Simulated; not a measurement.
# Simulated STM of Co monolayer on V(110), started antiferromagnetic, part 2 of 3

Wanted: filled- and empty-state images of Co monolayer on V(110), started antiferromagnetic.

Plane-wave DFT, PBE, built-in PAW (the session's first sound run).

So far: Set-up; Relaxing the slab.

In doubt: warnings of the run leave room for a lower electronic state, so energies may not be the lowest and differences between runs may mislead.

## 2. Relaxing the slab (continued)

Site moment by atom:

```csv
atom,site moment (μB)
V1,-0.035
V2,0.035
V3,0.025
V4,-0.025
V5,-0.013
V6,0.013
V7,-0.170
V8,0.170
Co9,0.909
Co10,-0.909
```

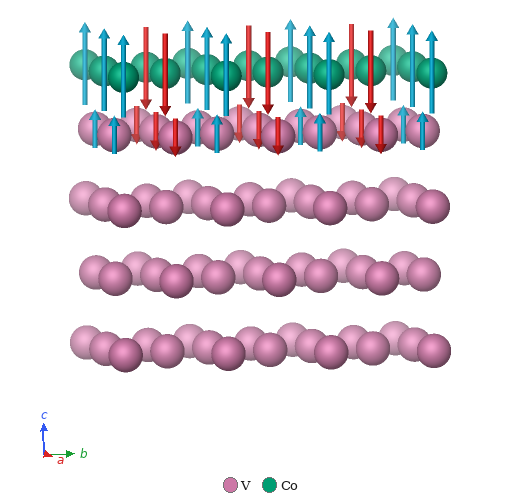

Site moment as arrows, the longest 0.909 μB. Up and down stand for the sign. Arrows give size and sign along the axis of quantisation, drawn up and down the page. Each arrow also spans its atom, so small moments look longer than they are. The two directions have two colours. 2×3×1 cells are drawn. Some periodic images of atoms are drawn too.

The relaxation took 5 steps and lowered the energy by 0.12 eV; the largest force on the free atoms ends at 5.6e-4 eV/Å.

The work function of the upper face is 4.28 eV.

## 3. Images and spectra

This step: plane-wave DFT, PBE, built-in PAW; Tersoff-Hamann images.

In the Tersoff-Hamann model the current follows the density of the states between the Fermi level and the bias, at the tip's place. That density is a faint tail, so the mesh is dense, empty bands are added and converged tightly, and narrow windows give the spectrum.

input.yaml reads:

```yaml
crystal:
  lattice:
    - [4.2709249584, 0.0, 0.0]
    - [0.0, 3.02, 0.0]
    - [0.0, 0.0, 25.3157421248]
  atoms:
    - { symbol: V, position: [0.0, 0.0, 0.3357594637] }
    - { symbol: V, position: [0.5, 0.5, 0.3357594637] }
    - { symbol: V, position: [0.0, 0.5, 0.4201126093] }
    - { symbol: V, position: [0.5, 0.0, 0.4201126093] }
    - { symbol: V, position: [0.0, 0.0, 0.5018947262] }
    - { symbol: V, position: [0.5, 0.5, 0.5018946363] }
    - { symbol: V, position: [0.0, 0.5, 0.5855030447] }
    - { symbol: V, position: [0.5, 0.0, 0.585502968] }
    - { symbol: Co, position: [0.0, 0.0, 0.6556989436], spin: 3.0 }
    - { symbol: Co, position: [0.5, 0.5, 0.6556988565], spin: -3.0 }
magnetization:
  spin_polarized: true
kpoints:
  mp_grid: { grid: [14, 20, 1] }
hamiltonian:
  xc: pbe
scf:
  occupations: { method: fermi_dirac, width: 0.05 }
  convergence: { dr2_threshold: 1.0e-09 }
  n_extra_bands: 22
efield:
  axis: 3
  dipole_correction: true
  ramp_position: 0.97
  ramp_width: 0.06
output:
  band_densities:
    - { e_range: [-0.1, 0] }
    - { e_range: [-0.5, 0] }
    - { e_range: [-1.0, 0] }
    - { e_range: [0, 0.1] }
    - { e_range: [0, 0.5] }
    - { e_range: [0, 1.0] }
    - { e_range: [-2.0, -1.8] }
    - { e_range: [-1.8, -1.6] }
    - { e_range: [-1.6, -1.4] }
    - { e_range: [-1.4, -1.2] }
    - { e_range: [-1.2, -1.0] }
    - { e_range: [-1.0, -0.8] }
    - { e_range: [-0.8, -0.6] }
    - { e_range: [-0.6, -0.4] }
    - { e_range: [-0.4, -0.2] }
    - { e_range: [-0.2, 0.0] }
    - { e_range: [0.0, 0.2] }
    - { e_range: [0.2, 0.4] }
    - { e_range: [0.4, 0.6] }
    - { e_range: [0.6, 0.8] }
    - { e_range: [0.8, 1.0] }
    - { e_range: [1.0, 1.2] }
    - { e_range: [1.2, 1.4] }
    - { e_range: [1.4, 1.6] }
    - { e_range: [1.6, 1.8] }
    - { e_range: [1.8, 2.0] }
  band_residual_tolerance: 0.0001
  dos: { projected: true, e_range: [-5, 4] }
  write_potential: true
  write_density: true
  volumetric_format: npy
```

On the command line:

```
$ dft run input.yaml --threads 4 --pin off --max-ram 6144MiB --backend cpu --events-out ev --progress --plain --runs-dir out
```

Numbers of over 12 decimals in the logs are rounded to 6 here.

Output:

```text
[...]
Crystal: 10 atoms, lattice volume = 326.527 Å³
Basis set: ecut = 420 eV, 6301 PW (Γ)
Bands: 91, of which v1, the nominal top of the filled ones, is band 69 counted from 1 (68 counted from 0)
Symmetry: 4 space group operations
k-points: 88 of 280
[...]
Starting moments: Σ|m| = 6 μB on 2 of 10 sites
[...]
SCF iter   1: F=—  HF=-33557.952934 eV  |F-HF|=—  |Δ(HF+E_count)|=         —  Δρ=4.90e-2 (↑4.90e-2 ↓4.90e-2)  dr2=2.17e2  dr2_m=1.65e0  M=-0.000 μB ∫|m|=4.830 μB  β_m=0.30  ethr=3.10e-3  p=0.000 e·Å  D=1.94e-6 V/Å  ΔV_dip=-0.00 eV  dr2_dipole=2.14e0  V_vac-E_F(+/−)=9.08/9.08 eV  ⟨swp⟩=8.3  Hψ=72112  notcnv=0  defer=31
[...]
SCF iter  28: F=-33547.917313 eV  HF=-33547.917313 eV  |F-HF|=3.64e-10  |Δ(HF+E_count)|=  1.46e-10  Δρ=1.30e-7 (↑1.30e-7 ↓1.19e-7)  dr2=1.85e-10  dr2_m=1.63e-11  M=-0.000 μB ∫|m|=2.835 μB  ethr=1.00e-12  p=0.039 e·Å  D=2.16e-2 V/Å  ΔV_dip=-0.55 eV  dr2_dipole=4.01e-11  V_vac-E_F(+/−)=4.27/4.82 eV  ⟨swp⟩=13.7  Hψ=71011  notcnv=0
SCF 1 converged in 28 iterations: F = -33547.917313 eV  dr2 = 1.85e-10
[...]
SCF iter   1: F=—  HF=-33547.917313 eV  |F-HF|=—  |Δ(HF+E_count)|=         —  Δρ=1.25e-7 (↑1.25e-7 ↓1.10e-7)  dr2=1.71e-10  dr2_m=1.49e-11  M=-0.000 μB ∫|m|=2.835 μB  ethr=1.00e-12  p=0.039 e·Å  D=2.16e-2 V/Å  ΔV_dip=-0.55 eV  dr2_dipole=3.84e-11  V_vac-E_F(+/−)=4.27/4.82 eV  ⟨swp⟩=1.7  Hψ=63641  notcnv=0
efield: sawtooth ramp at fractional position 0.9700 (kept from the solve that this one continues, or follows in the run), width 0.0600; the density the first Hamiltonian is built on has a dipole p = 0.039 e·Å; the dipole correction subtracts the counter field D = 2.16e-2 V/Å, which shifts the + side's vacuum level by -0.55 eV against the − side's; the planar-averaged density in the ramp window peaks in size at 1.2e-5 e/Å³
[...]
SCF iter   2: F=—  HF=-33547.917313 eV  |F-HF|=—  |Δ(HF+E_count)|=   1.93e-8  Δρ=6.84e-6 (↑6.84e-6 ↓4.25e-6)  dr2=3.19e-6  dr2_m=1.43e-8  M=-0.000 μB ∫|m|=2.835 μB  β_m=0.30  ethr=1.00e-12  p=0.039 e·Å  D=2.16e-2 V/Å  ΔV_dip=-0.55 eV  dr2_dipole=1.46e-6  V_vac-E_F(+/−)=4.27/4.82 eV  ⟨swp⟩=1.4  Hψ=58408  notcnv=0
[...]
SCF iter   4: F=—  HF=-33547.917313 eV  |F-HF|=—  |Δ(HF+E_count)|=   9.34e-8  Δρ=1.24e-6 (↑4.91e-7 ↓1.24e-6)  dr2=9.49e-9  dr2_m=7.86e-10  M=-0.000 μB ∫|m|=2.835 μB  β_m=0.57  ethr=1.00e-12  p=0.039 e·Å  D=2.16e-2 V/Å  ΔV_dip=-0.55 eV  dr2_dipole=1.22e-9  V_vac-E_F(+/−)=4.27/4.82 eV  ⟨swp⟩=1.4  Hψ=46130  notcnv=0
[...]
NSCF: frozen V_eff on 40 k-points
[...]
SCF converged after 28 iterations
Magnetization: -0.0000 μB (69.0000 up, 69.0000 down)
Absolute magnetization: 2.8343 μB (∫|ρ↑−ρ↓|, with the PAW one-centre terms)
[...]
Per-site moments (μB) at R_I (Å): [(-0.064119, 1.078851), (0.064119, 1.078851), (0.028320, 1.057043), (-0.028320, 1.057042), (-0.029426, 1.057043), (0.029426, 1.057042), (-0.178763, 0.961934), (0.178761, 0.961934), (0.963514, 0.961934), (-0.963512, 0.961934)]
Free energy (F): -33547.917313 eV
[...]
Internal energy: -33547.783251 eV  (E = F + TS)
E sigma→0 (E₀):  -33547.850282 eV
Entropy (-TS):   -0.134063 eV (-13.406 meV/atom)
Fermi energy:    4.111204 eV
Dipole field:    D = 0.021634 V/Å  (p = 0.039039 e·Å, saw-weighted, corrected)
Work function:   Φ+ = 4.2710 eV   Φ− = 4.8187 eV
[...]
--- Band table (eV; the first three rows and the last of 176) ---
  k-point 0 ↑: bands = [... 65 lower, 4.0584, 4.3202, 4.3850, 4.4725, 4.5136, 4.5196, 4.7180, 4.9005, ... 18 higher]
  k-point 1 ↑: bands = [... 65 lower, 4.0419, 4.2991, 4.3292, 4.4175, 4.4209, 4.4968, 4.7118, 4.9350, ... 18 higher]
  k-point 2 ↑: bands = [... 65 lower, 3.9747, 4.1671, 4.1846, 4.3205, 4.3425, 4.4538, 4.6132, 4.9446, ... 18 higher]
  k-point 87 ↓: bands = [... 65 lower, 3.9275, 4.1619, 4.2283, 4.2827, 4.3274, 4.6882, 4.7116, 5.5870, ... 18 higher]
--- Band densities, each state counted as filled ---
  window                                       electrons  max residual (eV)  cut levels
  e_range: [-0.1, 0]                 0.717857 + 0.717857             3.6e-6           0
  e_range: [-0.5, 0]                 4.735714 + 4.735714             3.6e-6           0
  e_range: [-1, 0]                   9.678571 + 9.678571             3.6e-6           0
  e_range: [0, 0.1]                  0.842857 + 0.842857             5.3e-6           0
  e_range: [0, 0.5]                  3.485714 + 3.485714             2.1e-5           0
  e_range: [0, 1]                    5.807143 + 5.807143             5.0e-5           0
  e_range: [-2, -1.8]                1.332143 + 1.332143             3.1e-6           0
  e_range: [-1.8, -1.6]              1.460714 + 1.460714             3.1e-6           0
  e_range: [-1.6, -1.4]              1.560714 + 1.560714             3.1e-6           0
  e_range: [-1.4, -1.2]              1.628571 + 1.628571             3.1e-6           0
  e_range: [-1.2, -1]                1.878571 + 1.878571             3.1e-6           0
  e_range: [-1, -0.8]                2.182143 + 2.182143             3.1e-6           0
  e_range: [-0.8, -0.6]              1.871429 + 1.871429             3.1e-6           0
  e_range: [-0.6, -0.4]              1.835714 + 1.835714             3.1e-6           0
  e_range: [-0.4, -0.2]              2.103571 + 2.103571             3.1e-6           0
  e_range: [-0.2, 0]                 1.685714 + 1.685714             3.6e-6           0
  e_range: [0, 0.2]                  1.678571 + 1.678571             1.1e-5           0
  e_range: [0.2, 0.4]                1.332143 + 1.332143             1.2e-5           0
  e_range: [0.4, 0.6]                0.925000 + 0.925000             4.5e-5           0
  e_range: [0.6, 0.8]                0.957143 + 0.957143             4.7e-5           0
  e_range: [0.8, 1]                  0.914286 + 0.914286             5.0e-5           0
  e_range: [1, 1.2]                  1.153571 + 1.153571             2.8e-5           0
  e_range: [1.2, 1.4]                1.225000 + 1.225000             4.9e-5           0
  e_range: [1.4, 1.6]                1.139286 + 1.139286             4.8e-5           0
  e_range: [1.6, 1.8]                1.371429 + 1.371429             4.7e-5           0
  e_range: [1.8, 2]                  2.032143 + 2.032143             4.3e-5           0
```

The job ended after 22 min (4 threads of Arm Neoverse N1, shared host; peak memory 5 GiB).

Numbers from this step:

```
energy at zero smearing        : -33547.8503 eV
work function, upper face      : 4.271 eV
work function, lower face      : 4.819 eV
dipole along the normal        : 0.03904 e·Å
decay constant at -0.1 V       : 1.119 Å⁻¹
decay constant at -0.5 V       : 1.163 Å⁻¹
decay constant at -1 V         : 1.188 Å⁻¹
decay constant at +0.1 V       : 1.160 Å⁻¹
decay constant at +0.5 V       : 1.051 Å⁻¹
decay constant at +1 V         : 1.030 Å⁻¹
step between the vacuum levels : -0.5477 eV
```

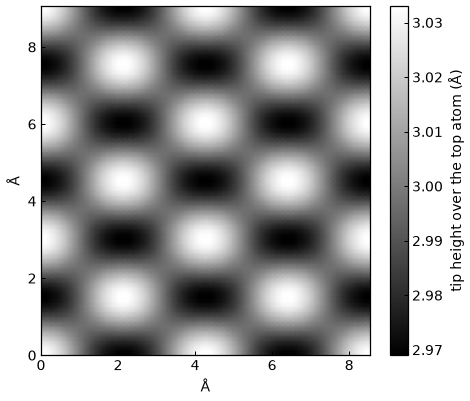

Tip height over the top atom over a1 and a2. Constant current at the density 4.124e-05 e/Å^3, sample bias +0.1 V. The cell is repeated, with its origin at the lower left corner.

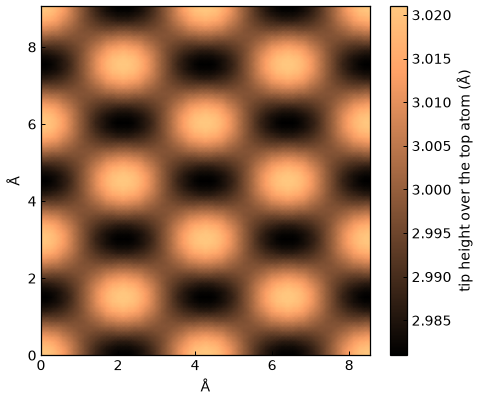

Tip height over the top atom over a1 and a2. Constant current at the density 3.318e-04 e/Å^3, sample bias +0.5 V. The cell is repeated, with its origin at the lower left corner.

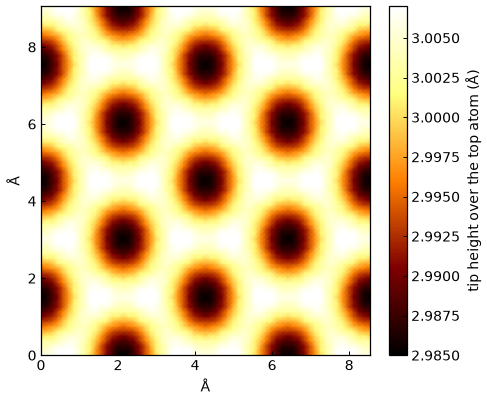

Tip height over the top atom over a1 and a2. Constant current at the density 2.222e-04 e/Å^3, sample bias -1 V. The cell is repeated, with its origin at the lower left corner.

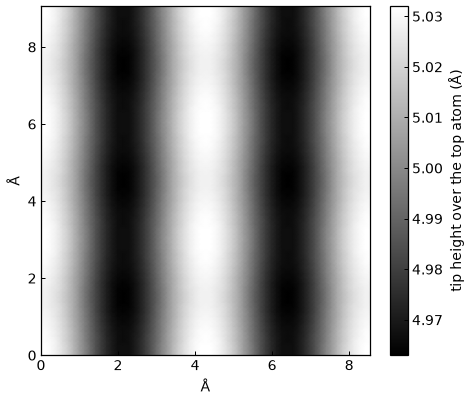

Tip height over the top atom over a1 and a2. Constant current at the density 1.923e-06 e/Å^3, sample bias -1 V, tip polarisation 0.4 along the up spin. The cell is repeated, with its origin at the lower left corner.

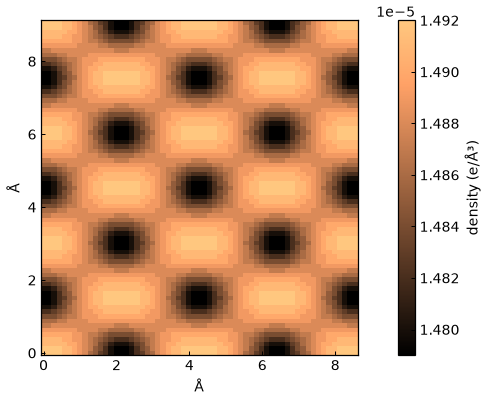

Density over a1 and a2. Constant height 5 Å over the top atom, sample bias +1 V. The cell is repeated, with its origin at the lower left corner.

Table of local density of states 4 A over the top atom by energy, zero at the Fermi level; values in e/(Å³ eV):

```
energy (eV)  mean over the cell  over the first top atom  over the second top atom  over Co (atom 9)  over V (atom 7)
      -1.90              1.2e-5                   1.1e-5                    1.1e-5            1.1e-5           1.3e-5
      -1.70              3.2e-5                   3.1e-5                    3.1e-5            3.1e-5           3.2e-5
      -1.50              4.3e-5                   4.3e-5                    4.3e-5            4.3e-5           4.3e-5
      -1.30              3.1e-5                   3.1e-5                    3.1e-5            3.1e-5           3.1e-5
      -1.10              2.4e-5                   2.5e-5                    2.5e-5            2.5e-5           2.4e-5
      -0.90              1.5e-5                   1.5e-5                    1.5e-5            1.5e-5           1.5e-5
      -0.70              1.3e-5                   1.2e-5                    1.2e-5            1.2e-5           1.3e-5
      -0.50              1.2e-5                   1.2e-5                    1.2e-5            1.2e-5           1.2e-5
      -0.30              2.0e-5                   2.0e-5                    2.0e-5            2.0e-5           2.0e-5
      -0.10              4.4e-5                   4.5e-5                    4.5e-5            4.5e-5           4.3e-5
      -0.05              4.3e-5                   4.4e-5                    4.4e-5            4.4e-5           4.2e-5
       0.05              4.1e-5                   4.2e-5                    4.2e-5            4.2e-5           4.1e-5
       0.10              3.9e-5                   4.0e-5                    4.0e-5            4.0e-5           3.8e-5
       0.30              9.7e-5                   9.8e-5                    9.8e-5            9.8e-5           9.6e-5
       0.50              1.1e-4                   1.1e-4                    1.1e-4            1.1e-4           1.1e-4
       0.70              2.1e-4                   2.2e-4                    2.2e-4            2.2e-4           2.1e-4
       0.90              1.5e-4                   1.5e-4                    1.5e-4            1.5e-4           1.5e-4
       1.10              2.4e-4                   2.4e-4                    2.4e-4            2.4e-4           2.4e-4
       1.30              2.7e-4                   2.8e-4                    2.8e-4            2.8e-4           2.7e-4
       1.50              1.5e-4                   1.5e-4                    1.5e-4            1.5e-4           1.5e-4
       1.70              1.5e-4                   1.5e-4                    1.5e-4            1.5e-4           1.4e-4
       1.90              1.8e-4                   1.8e-4                    1.8e-4            1.8e-4           1.8e-4
```

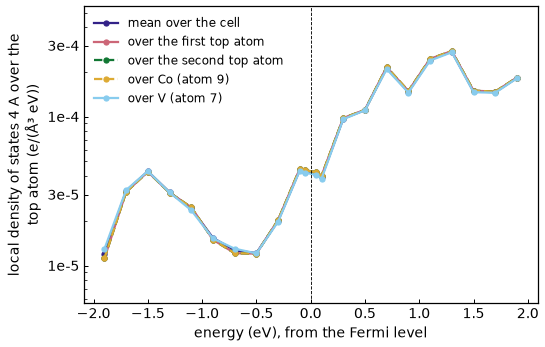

Local density of states 4 A over the top atom, plotted against energy.

Table of spin polarisation of the vacuum states at 4 A by energy, zero at the Fermi level:

| energy (eV) | mean over the cell | over the first top atom | over the second top atom | over Co (atom 9) | over V (atom 7) |
| --- | --- | --- | --- | --- | --- |
| -1.90 | 2.3e-6 | -0.296 | 0.296 | -0.296 | 0.0669 |
| -1.70 | 2.3e-7 | 0.00776 | -0.00776 | 0.00776 | -0.0588 |
| -1.50 | -3.0e-6 | 0.131 | -0.131 | 0.131 | 0.0752 |
| -1.30 | 4.8e-6 | 0.197 | -0.197 | 0.197 | 0.149 |
| -1.10 | 1.6e-6 | 0.312 | -0.312 | 0.312 | 0.233 |
| -0.90 | 5.0e-7 | 0.217 | -0.217 | 0.217 | 0.138 |
| -0.70 | -1.0e-7 | 0.229 | -0.229 | 0.229 | 0.0916 |
| -0.50 | -2.2e-6 | 0.562 | -0.562 | 0.562 | 0.452 |
| -0.30 | -4.8e-6 | 0.499 | -0.499 | 0.499 | 0.451 |
| -0.10 | -2.3e-7 | 0.122 | -0.122 | 0.122 | 0.137 |
| -0.05 | 3.7e-6 | 0.0798 | -0.0798 | 0.0798 | 0.104 |
| 0.05 | 2.8e-7 | 0.0344 | -0.0344 | 0.0344 | 0.0319 |
| 0.10 | 9.5e-7 | 0.0226 | -0.0226 | 0.0226 | 0.0148 |
| 0.30 | 2.4e-6 | 0.00981 | -0.00980 | 0.00981 | 0.0201 |
| 0.50 | 5.9e-7 | 0.0170 | -0.0170 | 0.0170 | 0.0527 |
| 0.70 | 3.6e-7 | -0.0751 | 0.0751 | -0.0751 | -0.0675 |
| 0.90 | -1.0e-6 | -0.0241 | 0.0241 | -0.0241 | -0.0280 |
| 1.10 | -1.1e-6 | -0.0941 | 0.0941 | -0.0941 | -0.105 |
| 1.30 | -1.7e-6 | -0.0195 | 0.0195 | -0.0195 | -0.0277 |
| 1.50 | -2.5e-6 | -0.0275 | 0.0275 | -0.0275 | -0.0278 |
| 1.70 | -4.8e-7 | -0.0173 | 0.0173 | -0.0173 | -0.0361 |
| 1.90 | 4.0e-6 | -0.0200 | 0.0200 | -0.0200 | -0.00652 |

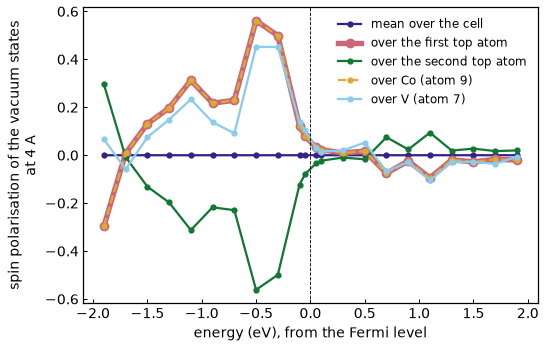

Spin polarisation of the vacuum states at 4 A against energy.

States from -0.5 to 0 eV. Planar mean of the window's density against height over the top atom:

| height over the top atom (Å) | planar mean of the window's density (e/Å³) |
| --- | --- |
| 1.50 | 0.00436 |
| 1.75 | 0.00250 |
| 2.00 | 0.00141 |
| 2.25 | 7.9e-4 |
| 2.50 | 4.5e-4 |
| 2.75 | 2.5e-4 |
| 3.00 | 1.4e-4 |
| 3.25 | 7.9e-5 |
| 3.50 | 4.5e-5 |
| 3.75 | 2.5e-5 |
| 4.00 | 1.4e-5 |
| 4.25 | 7.8e-6 |
| 4.50 | 4.3e-6 |
| 4.75 | 2.4e-6 |
| 5.00 | 1.4e-6 |
| 5.25 | 7.5e-7 |
| 5.50 | 4.2e-7 |
| 5.75 | 2.4e-7 |
| 6.00 | 1.3e-7 |
| 6.25 | 7.4e-8 |
| 6.50 | 4.2e-8 |
| 6.75 | 2.3e-8 |
| 7.00 | 1.3e-8 |

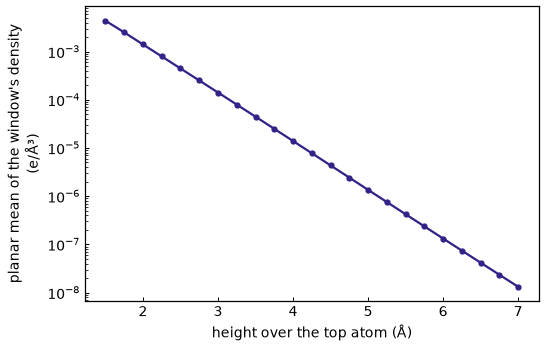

Planar mean of the window's density, plotted against height over the top atom.

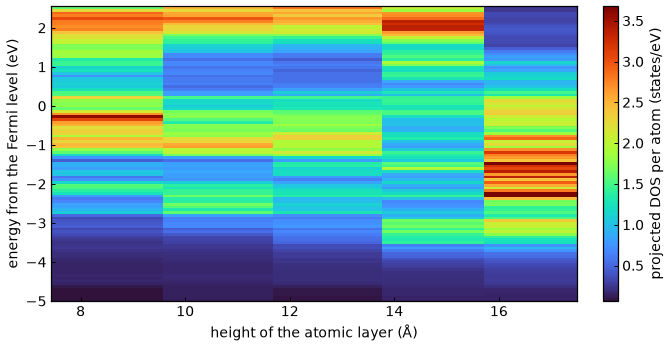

Projected DOS per atom over height of the atomic layer and energy from the Fermi level. Layers: V2 V2 V2 V2 Co2 from below.

Site moment by atom:

```
atom  site moment (μB)
  V1            -0.064
  V2             0.064
  V3             0.028
  V4            -0.028
  V5            -0.029
  V6             0.029
  V7            -0.179
  V8             0.179
 Co9             0.964
Co10            -0.964
```

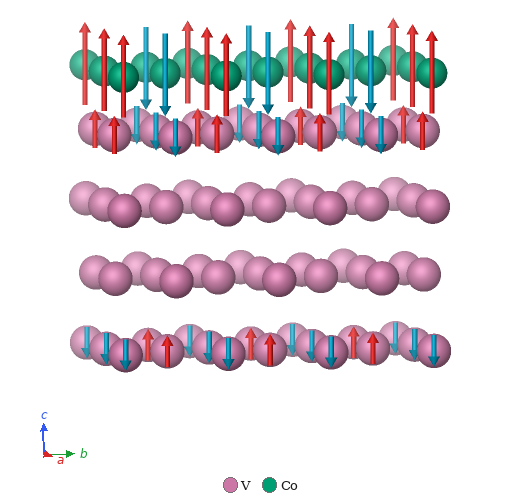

Site moment as arrows, the longest 0.964 μB. Up and down stand for the sign. Arrows give size and sign along the axis of quantisation, drawn up and down the page. Each arrow also spans its atom, so small moments look longer than they are. The two directions have two colours. 2×3×1 cells are drawn. Some periodic images of atoms are drawn too.

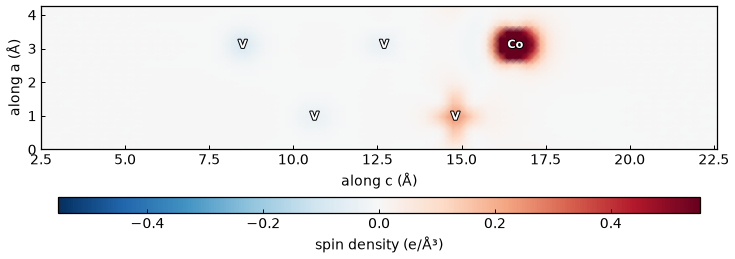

Spin density in the ca plane at fractional y = 0.000, with atoms of V and Co within 0.2 Å of it. The map starts off the cell's origin, so that atoms lie inside it. The far vacuum is left out of the map.

(Part 2 of 3 ends here.)

[Logs are printed without paths, hosts, clocks, repeated set-up lines and the standing remarks that a program may print on its own settings, such as how far it seeks lower states.]

[Hosts, paths, dates, database ids (printed as entryN), source tags and the programs' standing remarks are cut or masked in the printed files.]
